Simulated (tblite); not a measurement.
Geometry relaxation of C₅H₁₃NSi₃ (part 1 of 4)

- system: C₅H₁₃NSi₃, SMILES [SiH3]N([SiH3])[SiH2]C#CC1CC1
- method: GFN2-xTB geometry optimisation, gas phase (tblite 0.8.0)

It belongs to a series of runs on one base structure; here: constitutional isomer.

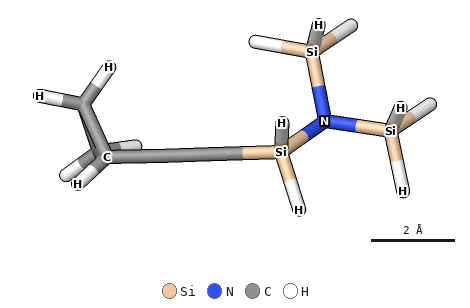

Figure 1. The input geometry (stick view, seen at a tilt).

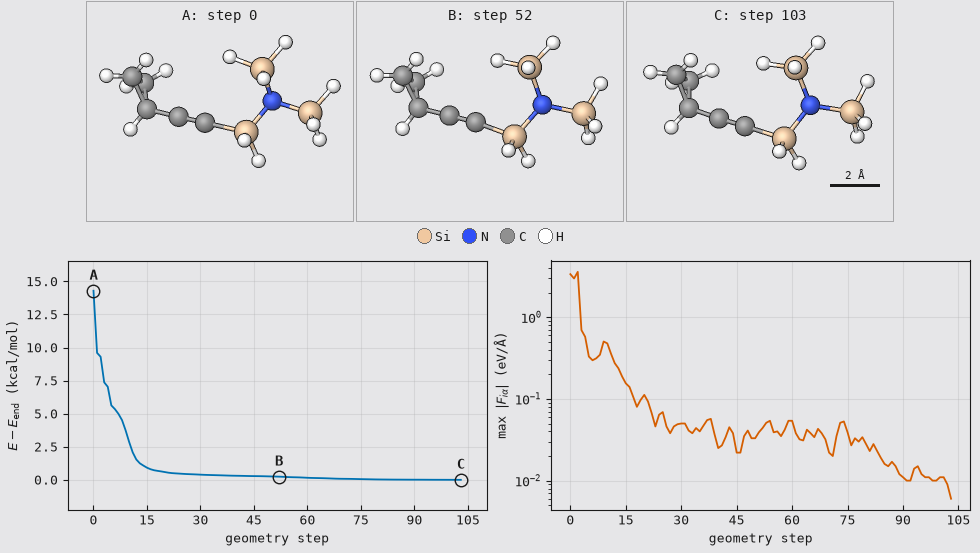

Figure 2. Frames of the relaxation (ball-and-stick view, seen at a tilt) above the curves, on which the letters mark them (steps are counted from 0).

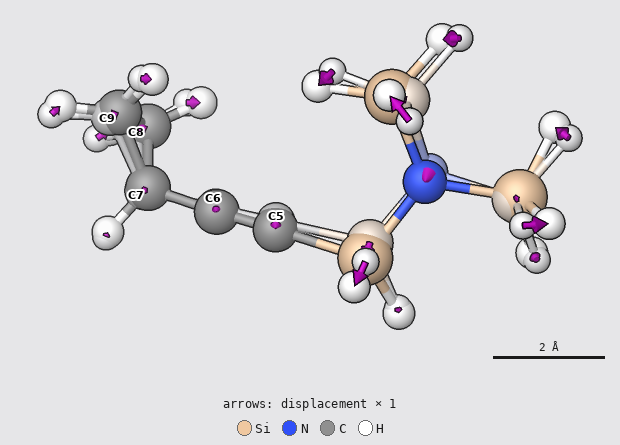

Figure 3. Start (faint) and end (solid) with the displacements as pink arrows, at true length (ball-and-stick view, seen at a tilt). The two geometries are laid on each other by the best rigid fit. The largest move after the best rigid fit is that of H10, 0.60 Å. By element the largest moves are H 0.60 Å, N 0.46 Å, Si 0.32 Å, C 0.23 Å. Among the contacts that change: N2–Si3 1.670 → 1.742 Å, N2–Si4 1.692 → 1.753 Å, Si1–N2 1.699 → 1.743 Å, Si4–C5 1.870 → 1.843 Å. Among the angles that change: Si1–N2–Si3 109.5° → 119.9°, Si1–N2–Si4 110.2° → 119.5°, H16–Si4–H17 107.8° → 111.7°. Over 103 geometry steps the energy falls by 14.3 kcal/mol. The largest force component goes from 3.4 to 0.006 eV/Å. (Atoms are counted from 1 in the order of the input.)

These pictures come from the run below.

## The input
```
{"job": {"kind": "relax", "xc": "GFN2-xTB", "basis": "xTB"}, "charge": 0, "multiplicity": 1}
Si    -1.627700     0.613000     1.836000
N     -2.163000     0.429200     0.233800
Si    -3.704000     1.056300     0.086700
Si    -1.114300     1.228800    -0.827000
C      0.539800     0.365000    -0.950100
C      1.596900    -0.191100    -1.032900
C      2.865400    -0.859700    -1.109500
C      2.938200    -2.311300    -0.711000
C      3.545300    -1.276300     0.177600
H     -1.585200     2.047100     2.224200
H     -2.564200    -0.095900     2.749900
H     -0.303800     0.002100     2.018700
H     -3.743700     2.514900     0.390100
H     -4.199800     0.831500    -1.298300
H     -4.644500     0.362900     0.999700
H     -0.935600     2.639200    -0.401800
H     -1.714400     1.237400    -2.170600
H      3.511600    -0.553000    -1.918200
H      3.598700    -2.955800    -1.271300
H      2.031300    -2.805300    -0.370900
H      4.617900    -1.201600     0.224800
H      3.044600    -1.058100     1.119100
```

The first line tells a small driver script what to run in tblite; the rest is the geometry in Å.

Command:
```bash
OMP_NUM_THREADS=1 python <driver script> task.json out
```

## Output
```
step      E/eV     max force
  0    -691.40846    3.482
  1    -691.61206    3.380
  2    -691.62496    4.040
  3    -691.70865    0.719
  4    -691.72326    0.595
  5    -691.78424    0.356
  6    -691.79639    0.311
  7    -691.81209    0.332
  8    -691.83259    0.405
  9    -691.86590    0.556
 10    -691.90432    0.499
 11    -691.93843    0.490
 12    -691.96156    0.334
 13    -691.97420    0.287
 14    -691.98166    0.248
 15    -691.98851    0.167
 16    -691.99353    0.161
 17    -691.99691    0.113
 18    -691.99894    0.087
 19    -692.00073    0.101
 20    -692.00280    0.114
 21    -692.00485    0.105
 22    -692.00624    0.078
 23    -692.00707    0.052
 24    -692.00780    0.068
 25    -692.00858    0.070
 26    -692.00926    0.049
 27    -692.00975    0.050
 28    -692.01019    0.057
 29    -692.01072    0.056
 30    -692.01132    0.059
 31    -692.01185    0.055
 32    -692.01224    0.046
 33    -692.01257    0.042
 34    -692.01291    0.046
 35    -692.01325    0.045
 36    -692.01360    0.053
 37    -692.01399    0.055
 38    -692.01438    0.058
 39    -692.01469    0.039
 40    -692.01491    0.028
 41    -692.01510    0.031
 42    -692.01534    0.035
 43    -692.01563    0.045
 44    -692.01588    0.039
 45    -692.01604    0.025
 46    -692.01616    0.024
 47    -692.01632    0.037
 48    -692.01658    0.042
 49    -692.01690    0.039
 50    -692.01722    0.035
 51    -692.01750    0.042
 52    -692.01784    0.053
 53    -692.01832    0.056
 54    -692.01893    0.059
 55    -692.01945    0.050
 56    -692.01978    0.047
 57    -692.02004    0.043
 58    -692.02041    0.048
 59    -692.02095    0.067
 60    -692.02155    0.073
 61    -692.02200    0.051
 62    -692.02227    0.035
 63    -692.02251    0.034
 64    -692.02278    0.042
 65    -692.02313    0.046
 66    -692.02355    0.041
 67    -692.02401    0.058
 68    -692.02444    0.053
 69    -692.02474    0.040
 70    -692.02490    0.025
 71    -692.02502    0.023
 72    -692.02518    0.037
 73    -692.02541    0.053
 74    -692.02569    0.055
 75    -692.02596    0.042
 76    -692.02618    0.039
 77    -692.02641    0.040
 78    -692.02666    0.044
 79    -692.02690    0.042
 80    -692.02706    0.031
 81    -692.02717    0.025
 82    -692.02728    0.031
 83    -692.02740    0.025
 84    -692.02750    0.025
 85    -692.02757    0.021
 86    -692.02761    0.018
 87    -692.02766    0.018
 88    -692.02773    0.018
 89    -692.02778    0.014
 90    -692.02781    0.013
 91    -692.02783    0.014
 92    -692.02786    0.013
 93    -692.02791    0.019
 94    -692.02798    0.018
 95    -692.02805    0.014
 96    -692.02808    0.012
 97    -692.02811    0.013
 98    -692.02813    0.010
 99    -692.02816    0.011
100    -692.02819    0.014
101    -692.02823    0.014
102    -692.02825    0.011
103    -692.02827    0.008
```

## Trajectory as extended XYZ (Å, eV, eV/Å), 37 of the 104 frames kept, from step=0 to step=103
```
22
Properties=species:S:1:pos:R:3:forces:R:3 step=0 energy=-691.40846
Si   -1.6277    0.6130    1.8360    0.5130  -0.3370   2.3170
N    -2.1630    0.4292    0.2338    0.6730  -1.0070   0.3290
Si   -3.7040    1.0563    0.0867   -3.3620   0.7430  -0.5170
Si   -1.1143    1.2288   -0.8270    1.9910   0.7060  -1.9050
C     0.5398    0.3650   -0.9501   -1.4900   0.6860   0.2780
C     1.5969   -0.1911   -1.0329    1.1760  -0.5160  -0.1340
C     2.8654   -0.8597   -1.1095   -0.2560  -0.0860   0.3360
C     2.9382   -2.3113   -0.7110   -0.1310  -0.2080   0.1520
C     3.5453   -1.2763    0.1776   -0.2910   0.0470   0.1320
H    -1.5852    2.0471    2.2242    0.0460  -0.3100  -0.0140
H    -2.5642   -0.0959    2.7499    0.1990   0.2160  -0.3530
H    -0.3038    0.0021    2.0187   -0.1170   0.1090  -0.2050
H    -3.7437    2.5149    0.3901   -0.0600  -0.3230  -0.0960
H    -4.1998    0.8315   -1.2983    0.2600   0.0690   0.3810
H    -4.6445    0.3629    0.9997    0.3580   0.1290  -0.1620
H    -0.9356    2.6392   -0.4018    0.1140  -0.1740  -0.0870
H    -1.7144    1.2374   -2.1706    0.0330  -0.0860   0.1030
H     3.5116   -0.5530   -1.9182   -0.0330   0.1460  -0.1170
H     3.5987   -2.9558   -1.2713   -0.0140  -0.0070  -0.0380
H     2.0313   -2.8053   -0.3709    0.1720   0.1710  -0.1230
H     4.6179   -1.2016    0.2248    0.1060   0.0320   0.0080
H     3.0446   -1.0581    1.1191    0.1130  -0.0010  -0.2820
22
Properties=species:S:1:pos:R:3:forces:R:3 step=3 energy=-691.70865
Si   -1.6158    0.6035    1.8913    0.0280  -0.0950   0.1110
N    -2.1555    0.4230    0.2425   -0.1060   0.6950   0.1500
Si   -3.7735    1.0690    0.0749   -0.0110  -0.0930  -0.0210
Si   -1.0734    1.2459   -0.8701   -0.0090  -0.0140  -0.0760
C     0.5336    0.3660   -0.9447    0.2500  -0.1400   0.0450
C     1.6025   -0.1905   -1.0348   -0.0100   0.0560  -0.0080
C     2.8617   -0.8628   -1.1029    0.0010  -0.0400   0.0230
C     2.9379   -2.3162   -0.7066    0.0290  -0.0250   0.0430
C     3.5420   -1.2770    0.1793    0.0020  -0.0290   0.0120
H    -1.5829    2.0377    2.2264    0.0740  -0.1180   0.1450
H    -2.5623   -0.0922    2.7436   -0.1370  -0.0740   0.0920
H    -0.3019    0.0036    2.0132    0.2020  -0.0470  -0.0530
H    -3.7481    2.5069    0.3869   -0.1730  -0.0470  -0.0600
H    -4.1947    0.8330   -1.2935   -0.0290  -0.0070  -0.1620
H    -4.6389    0.3635    0.9995   -0.0840  -0.0980   0.1360
H    -0.9296    2.6356   -0.4056    0.1880   0.0170  -0.1090
H    -1.7150    1.2344   -2.1734   -0.0440  -0.0590  -0.2280
H     3.5078   -0.5491   -1.9189   -0.1250   0.0510   0.0490
H     3.5979   -2.9559   -1.2723   -0.0060  -0.0170  -0.0260
H     2.0334   -2.8015   -0.3740   -0.0290   0.0250  -0.0260
H     4.6182   -1.2005    0.2250   -0.0010   0.0230   0.0020
H     3.0461   -1.0571    1.1132   -0.0100   0.0350  -0.0400
22
Properties=species:S:1:pos:R:3:forces:R:3 step=6 energy=-691.79639
Si   -1.6050    0.5844    1.9254    0.0390   0.0350  -0.0710
N    -2.1617    0.5430    0.2730    0.1500  -0.0800  -0.0130
Si   -3.8064    1.0606    0.0682   -0.1250   0.0860   0.0310
Si   -1.0625    1.2499   -0.8982   -0.0620   0.1020  -0.0130
C     0.5473    0.3556   -0.9327   -0.1410   0.0340  -0.0010
C     1.6182   -0.1910   -1.0363   -0.2150   0.0160   0.0940
C     2.8645   -0.8720   -1.0969    0.0610   0.0200  -0.0260
C     2.9424   -2.3233   -0.7004   -0.0320  -0.0010  -0.0490
C     3.5448   -1.2820    0.1820    0.0160  -0.0080   0.0230
H    -1.5663    2.0132    2.2601    0.1090  -0.0170   0.2910
H    -2.5862   -0.1062    2.7586    0.0520  -0.0450  -0.0300
H    -0.2676   -0.0045    2.0007   -0.0990  -0.0120  -0.0460
H    -3.7876    2.4969    0.3737   -0.2970   0.0610  -0.0500
H    -4.1984    0.8311   -1.3204    0.0000  -0.0470   0.0500
H    -4.6512    0.3456    1.0222    0.0330  -0.0280  -0.0670
H    -0.8888    2.6377   -0.4316    0.2070   0.0330  -0.2080
H    -1.7201    1.2210   -2.2125    0.1030  -0.0780   0.0870
H     3.4879   -0.5384   -1.9135    0.1430   0.0010  -0.1080
H     3.5963   -2.9594   -1.2765    0.0090  -0.0420   0.0140
H     2.0282   -2.7969   -0.3789   -0.0020  -0.0310   0.0150
H     4.6183   -1.1961    0.2259    0.0650  -0.0070   0.0240
H     3.0433   -1.0496    1.1073   -0.0150   0.0090   0.0530
22
Properties=species:S:1:pos:R:3:forces:R:3 step=9 energy=-691.86590
Si   -1.5891    0.5750    1.9460   -0.1410   0.1750   0.0060
N    -2.1531    0.6583    0.2991   -0.5040  -0.1900  -0.1390
Si   -3.8502    1.0672    0.0685    0.4830  -0.0200   0.0160
Si   -1.0649    1.2762   -0.9247    0.1070  -0.0330   0.2080
C     0.5298    0.3509   -0.9209   -0.0230  -0.0480  -0.0450
C     1.6014   -0.1962   -1.0176    0.3360  -0.1750  -0.0490
C     2.8708   -0.8705   -1.0974   -0.2280   0.1260   0.0000
C     2.9422   -2.3274   -0.7039    0.0390   0.1460   0.0340
C     3.5507   -1.2880    0.1870   -0.0640   0.0820  -0.1360
H    -1.5202    1.9812    2.3716    0.0900  -0.0460   0.2530
H    -2.5952   -0.1312    2.7640    0.2410   0.0370  -0.2010
H    -0.2530   -0.0186    1.9759   -0.1120  -0.0670  -0.0340
H    -3.9073    2.5035    0.3471   -0.2790   0.1070  -0.0160
H    -4.2026    0.8165   -1.3356    0.0170  -0.0640   0.1910
H    -4.6577    0.3175    1.0308    0.0550  -0.0200  -0.1160
H    -0.7921    2.6541   -0.5123    0.1260   0.2150  -0.1690
H    -1.7029    1.1867   -2.2377   -0.0120  -0.0490   0.0160
H     3.4951   -0.5292   -1.9263   -0.1360  -0.1020   0.2200
H     3.5955   -2.9723   -1.2763   -0.0400   0.0440   0.0580
H     2.0233   -2.7986   -0.3813    0.0890   0.0260  -0.0180
H     4.6294   -1.1947    0.2331   -0.1450  -0.0660   0.0190
H     3.0395   -1.0411    1.1100    0.1010  -0.0790  -0.0970
22
Properties=species:S:1:pos:R:3:forces:R:3 step=11 energy=-691.93843
Si   -1.5827    0.5858    1.9547   -0.0890   0.2240   0.0490
N    -2.1650    0.7406    0.3126   -0.2150  -0.0120   0.0070
Si   -3.8672    1.0828    0.0733    0.1560   0.1020  -0.0090
Si   -1.0657    1.3069   -0.9313    0.2520  -0.0920   0.1810
C     0.5076    0.3406   -0.9143    0.2360  -0.1870  -0.0120
C     1.5828   -0.2074   -0.9957    0.3260   0.0050  -0.2090
C     2.8665   -0.8601   -1.0993   -0.1470  -0.0850   0.0850
C     2.9416   -2.3210   -0.7098    0.0350   0.0380   0.0870
C     3.5523   -1.2860    0.1837   -0.0780   0.1220  -0.0990
H    -1.4599    1.9455    2.5226    0.0150  -0.1380   0.0250
H    -2.5785   -0.1561    2.7495    0.1760   0.0310  -0.1990
H    -0.2593   -0.0383    1.9454   -0.1120  -0.0550  -0.0650
H    -4.0693    2.5229    0.3164   -0.1070  -0.0890  -0.0030
H    -4.2047    0.7930   -1.3282    0.0420  -0.0520   0.1710
H    -4.6548    0.2880    1.0215    0.1040   0.0280  -0.1160
H    -0.6736    2.6896   -0.6211   -0.0710   0.0840  -0.0950
H    -1.6782    1.1439   -2.2500   -0.0880   0.0150   0.0470
H     3.5031   -0.5288   -1.9298   -0.3570  -0.0500   0.3320
H     3.5920   -2.9831   -1.2696   -0.0390   0.1660   0.0260
H     2.0265   -2.8004   -0.3836    0.0850   0.0920  -0.0180
H     4.6331   -1.1997    0.2429   -0.2130  -0.0490  -0.0600
H     3.0431   -1.0393    1.1092    0.0900  -0.0970  -0.1240
22
Properties=species:S:1:pos:R:3:forces:R:3 step=14 energy=-691.98166
Si   -1.5847    0.6079    1.9566    0.0520  -0.0100  -0.0780
N    -2.1743    0.7641    0.3166    0.1880   0.1600   0.0270
Si   -3.8675    1.0999    0.0751   -0.0380   0.0230   0.0010
Si   -1.0462    1.3105   -0.9205    0.0390  -0.0430  -0.0220
C     0.5130    0.3237   -0.9124    0.0100  -0.0220   0.0360
C     1.5932   -0.2081   -1.0037   -0.0680   0.0810  -0.0700
C     2.8567   -0.8647   -1.0938    0.0510  -0.0770   0.0160
C     2.9424   -2.3176   -0.7056   -0.0240  -0.0830   0.0390
C     3.5471   -1.2776    0.1779    0.0020  -0.0670   0.0990
H    -1.4349    1.9249    2.5854    0.0020   0.0540   0.0050
H    -2.5568   -0.1645    2.7259   -0.0260  -0.0530  -0.0520
H    -0.2773   -0.0496    1.9269   -0.0680  -0.0140  -0.0740
H    -4.1423    2.5250    0.3052   -0.0260  -0.0070   0.0270
H    -4.2013    0.7780   -1.3100    0.0250  -0.0500  -0.0260
H    -4.6425    0.2800    1.0055    0.0560   0.0000  -0.0120
H    -0.6362    2.7089   -0.6724   -0.1230  -0.0680  -0.0330
H    -1.6734    1.1294   -2.2411   -0.0180   0.0370   0.1780
H     3.4824   -0.5311   -1.9105   -0.0020   0.0650  -0.0900
H     3.5899   -2.9733   -1.2665    0.0650   0.0590  -0.0600
H     2.0321   -2.7952   -0.3833   -0.0800  -0.0200   0.0660
H     4.6211   -1.2048    0.2399    0.0540   0.0340  -0.0840
H     3.0490   -1.0463    1.1040   -0.0690  -0.0010   0.1070
```

Cost: the GFN2-xTB geometry optimisation behind this (22 atoms in its input) took 3.8 s of wall time on one thread of Intel Xeon at 2.5 GHz, with a peak memory of 0.18 GiB. The host was shared with other jobs.
